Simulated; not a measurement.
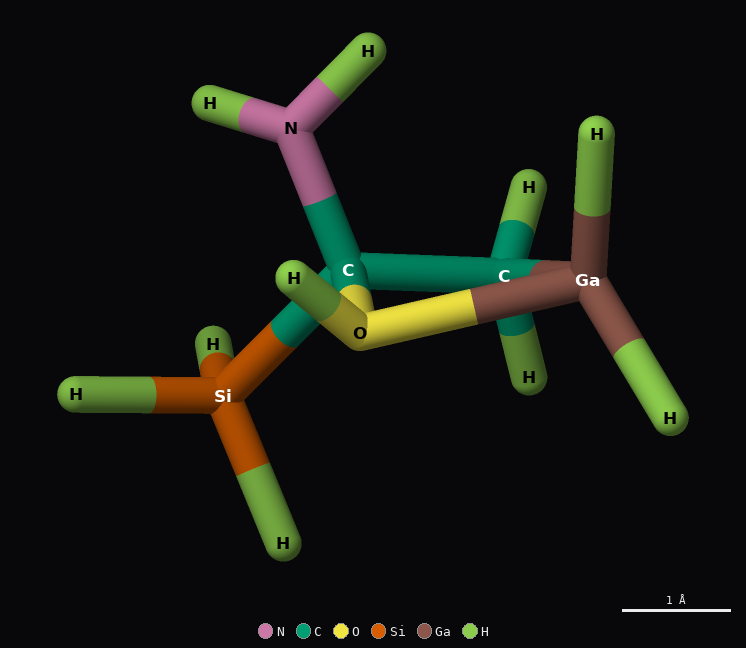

The structure as it stands in the input.

The calculation was set up as follows.

```yaml
crystal:
  periodic: [false, false, false]
  atoms:
    - {symbol: N, position_ang: [-0.395308, -1.589796, 0.187642]}
    - {symbol: C, position_ang: [0.128687, -0.290491, -0.082047]}
    - {symbol: O, position_ang: [0.590387, 0.269586, 1.235391]}
    - {symbol: Si, position_ang: [1.666807, -0.324733, -1.204412]}
    - {symbol: C, position_ang: [-0.913142, 0.737728, -0.508788]}
    - {symbol: Ga, position_ang: [-1.255335, 1.404025, 1.364383]}
    - {symbol: H, position_ang: [-0.080637, -2.316554, -0.435588]}
    - {symbol: H, position_ang: [-1.404017, -1.605665, 0.266294]}
    - {symbol: H, position_ang: [0.734005, -0.495608, 1.807127]}
    - {symbol: H, position_ang: [2.218919, 1.047649, -1.291341]}
    - {symbol: H, position_ang: [1.255391, -0.797389, -2.554188]}
    - {symbol: H, position_ang: [2.692842, -1.257598, -0.661083]}
    - {symbol: H, position_ang: [-1.717123, 0.275949, -1.080990]}
    - {symbol: H, position_ang: [-0.482441, 1.540922, -1.111764]}
    - {symbol: H, position_ang: [-0.865672, 2.871438, 1.762843]}
    - {symbol: H, position_ang: [-2.173363, 0.530517, 2.306521]}
basis:
  gaussian: {orbitals: "6-31G*"}
hamiltonian: {xc: {name: BLYP}, dispersion: d3bj}
md: {timestep: 2 fs, n_steps: 20, ensemble: nve, temperature: 700, initial_velocities: maxwell_boltzmann, seed: 778}
```

Command:

```sh
dft run in.yaml --threads 2 --pin off --events-out ev --progress --plain --max-ram 32768MiB --backend cpu
```

Output (its end):

```
mean field -66019.07734813 eV, -2426.1563432058 hartree, gradient 2.6e-5 eV, S^2 0.000000; 1 other end points of the search recorded, 0 dependent functions left out
the calculation of the forces begins
reference -66019.07779057 eV, -2426.1563594652 hartree; 41, 41 occupied and 93, 93 virtual orbitals, 1695 factors
md step    20: t =    40.00 fs  T =   308.8 K  F+E_penalty+E_count = -66019.94915548 eV  E_kin = 0.558818 eV  conserved = -66019.39033720 eV  (32 SCF iters, 5 dispersion substeps)
Total energy: -66019.94959792 eV, -2426.1883977946 hartree
Atom 0 at    -0.437987    -1.689410     0.070242 Å, force     1.201233    -2.558994     0.395283 eV/Å
Atom 1 at     0.064284    -0.403410    -0.111230 Å, force     0.487921     0.048860    -0.757158 eV/Å
Atom 2 at     0.571282     0.230724     1.362555 Å, force     0.489324    -1.579000    -0.198485 eV/Å
Atom 3 at     1.664075    -0.245509    -1.220937 Å, force     0.588301    -0.345118     1.408553 eV/Å
Atom 4 at    -1.000660     0.595022    -0.464046 Å, force    -0.181874    -0.077877    -0.650734 eV/Å
Atom 5 at    -1.212269     1.449579     1.362242 Å, force    -0.534084     0.252895    -0.557734 eV/Å
Atom 6 at     0.200307    -2.577657     0.024342 Å, force    -1.331959     2.122194    -0.084244 eV/Å
Atom 7 at    -1.371572    -1.836602    -0.302938 Å, force    -0.117892    -0.229104     0.184814 eV/Å
Atom 8 at     0.755229    -0.644984     1.831460 Å, force    -0.343078     1.208660     0.103274 eV/Å
Atom 9 at     2.063741     1.157457    -0.999437 Å, force     0.138879     0.355166    -0.436290 eV/Å
Atom 10 at     1.677983    -0.693225    -2.684101 Å, force    -0.327100     0.160808     0.581154 eV/Å
Atom 11 at     2.679781    -1.046747    -0.409501 Å, force    -0.112592    -0.022422    -0.536583 eV/Å
Atom 12 at    -1.966173     0.096593    -0.752310 Å, force     0.628707     0.455358    -0.222228 eV/Å
Atom 13 at    -0.535805     1.205705    -1.261625 Å, force    -0.987927     0.365509     0.022470 eV/Å
Atom 14 at    -1.150798     3.018515     1.418566 Å, force     0.525604     0.244685     0.256852 eV/Å
Atom 15 at    -2.370956     0.803250     2.179560 Å, force    -0.123463    -0.401619     0.491056 eV/Å
Dipole moment:     0.193427    -0.884003    -0.406255 e Å
```

The run converged.

Time and hardware: the calculation behind this (16 atoms in its input) took 70 s of wall time on 2 threads of AMD EPYC 7R13. The host was shared with other jobs. The program was a development build.
